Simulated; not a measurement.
# CH$_{4}$MoO$_{3}$: what the fields show

```xyz
9

Mo   -0.0055   -0.0010   -0.3688
C     0.0207    0.0035    1.3569
H     0.0373    0.0063    2.4531
O     1.7424    0.4412   -0.9175
H     2.4601    0.6222   -0.2970
O    -1.2757    1.2966   -0.8736
H    -1.7749    1.8222   -0.2353
O    -0.5072   -1.7451   -0.8773
H    -0.6970   -2.4459   -0.2404
```

Geometry: r2SCAN-D4/def2-SVP; core potentials replace the inner electrons of Mo.

Level of theory: RKS PBE0-D4/def2-TZVP.

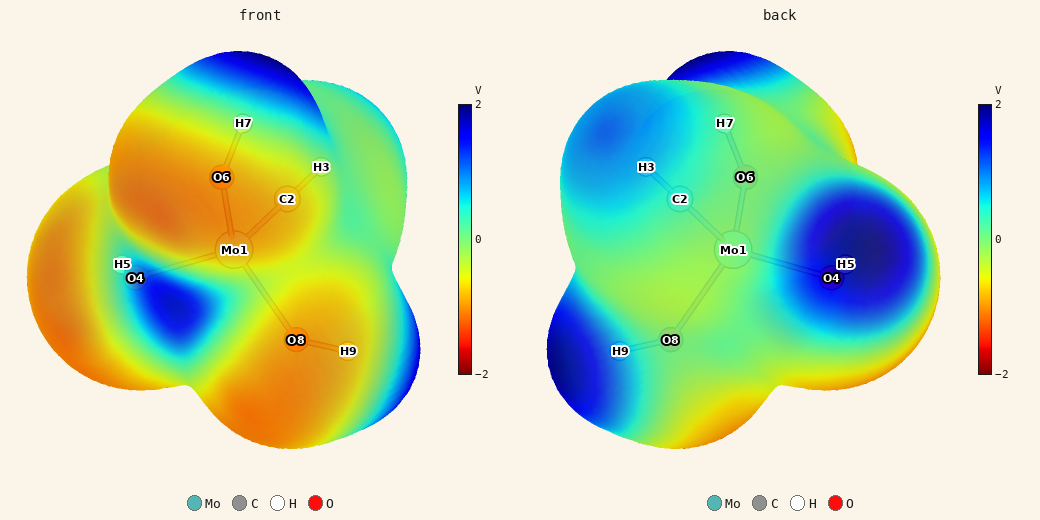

Figure 1. The molecular electrostatic potential painted on the density surface at 0.001 e/bohr³, seen from the front and from behind; red is negative and blue positive.

### Describe the electrostatic potential map.

The most negative region (about −1.2 V) lies over O4, O6 and O8, the most positive (about +1.9 V) over H5, H7 and H9.

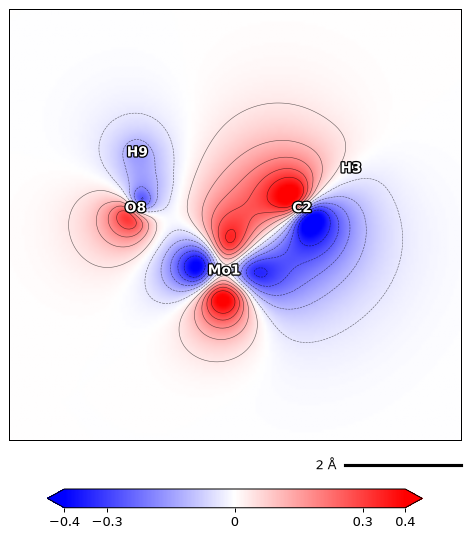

Figure 2. The HOMO on the plane of atoms C2, Mo1 and O8 (values in Å⁻³ᐟ²; the overall sign is arbitrary).

### What is the character of this orbital?

Its weight (Hirshfeld) is mainly on C2 (about 45 %) and Mo1 (about 40 %). It is one of a degenerate set, so its orientation is arbitrary. Its energy is −7.40 eV.

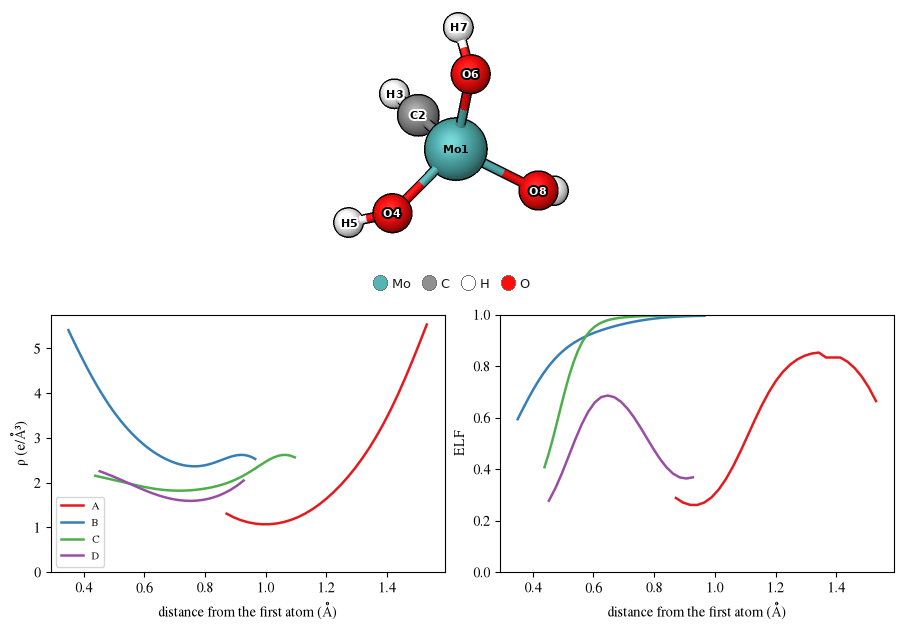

Figure 3. Electron density and electron localisation function along straight lines between neighbouring atoms. The curves leave out the atomic cores. The structure is drawn too.

### Which curve belongs to which contact (C–H, C–Mo, Mo–O and O–H)? The first atom named is at distance zero.

Curve A: Mo–O (1.88 Å): ρ is about 1.1 e/Å³ halfway; the ELF peaks at about 0.85 in the valence shell of O, 0.5 Å from its nucleus, and drops to about 0.25 between the two atoms. Curve B: O–H (0.97 Å): the density is about 3.7 e/Å³ at the midpoint; the ELF climbs to about 1 towards the hydrogen, as it does in any bond to H; an ordinary covalent bond to hydrogen. Curve C: C–H (1.10 Å): the density is about 2 e/Å³ at the midpoint; the ELF climbs to about 1 towards the hydrogen (an ordinary covalent bond to hydrogen). Curve D: C–Mo (1.73 Å): the density is about 1.8 e/Å³ at the midpoint; the ELF peaks at about 0.70 in the valence shell of C, 0.6 Å from its nucleus, and is about 0.40 at the midpoint.

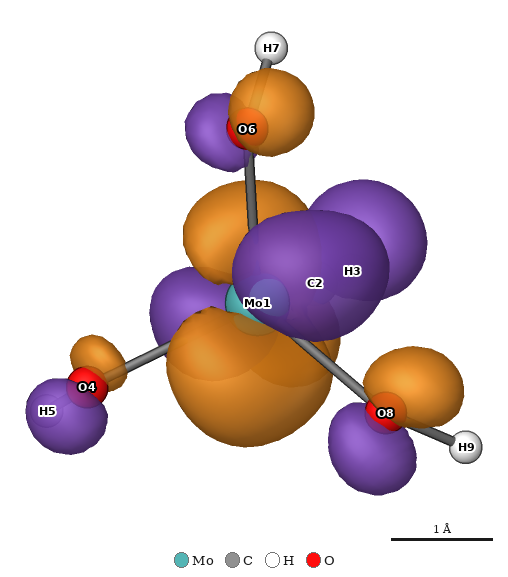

Figure 4. The LUMO at ±0.15 Å⁻³ᐟ² (orange and purple are the two phases), seen at a tilt.

### Describe this orbital and give its energy.

It lies mainly on Mo1 (about 55 %), C2 (about 20 %), O4 (about 5 %), O6 (about 5 %) and O8 (about 5 %). It is one of a degenerate set, so its orientation is arbitrary. Its energy is −1.08 eV.

Run time: the PBE0-D4/def2-TZVP single point behind this (9 atoms in its input) took 2.2 s of wall time on 4 threads of Arm Neoverse V2. Command: `dft run in.yaml --threads 4 --pin off --events-out ev --progress --plain --max-ram 3916MiB`. The host was shared with other jobs. The program was a development build.
